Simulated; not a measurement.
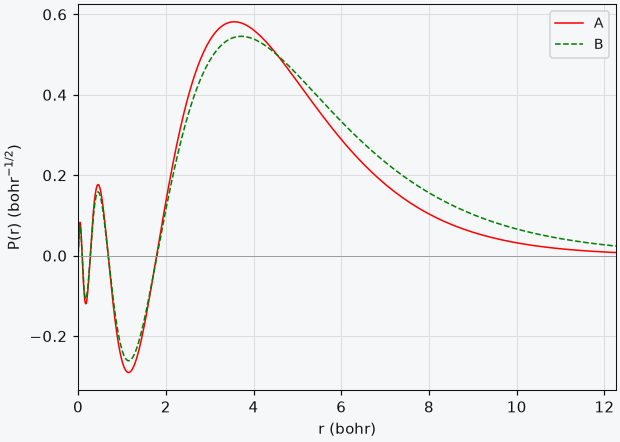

Two charge states of samarium were computed: Sm in [Xe] 4f4 6s2 6p2 (open shells shared over both j by 2j + 1); Sm⁺ in [Xe] 4f4 6s2 6p1 (open shells shared over both j by 2j + 1). Level of theory: Dirac Kohn-Sham, BLYP, spin-unpolarised, spherical densities, finite nucleus. Computed with the in-house radial solver.

The plot shows P(r) = r R(r) of the 6p1/2 orbital in both runs (large components where relativistic).

Q: Which curve belongs to which run?

Answer: A is Sm⁺ in [Xe] 4f4 6s2 6p1 (open shells shared over both j by 2j + 1) (⟨r⟩ = 4.02 bohr, eigenvalue −7.89 eV); B is Sm in [Xe] 4f4 6s2 6p2 (open shells shared over both j by 2j + 1) (⟨r⟩ = 4.38 bohr, eigenvalue −3.12 eV). Fewer electrons screen less, so the orbital shrinks.

Time and hardware: two timed runs behind this took 0.16 s of wall time each, on one thread (processor not recorded).
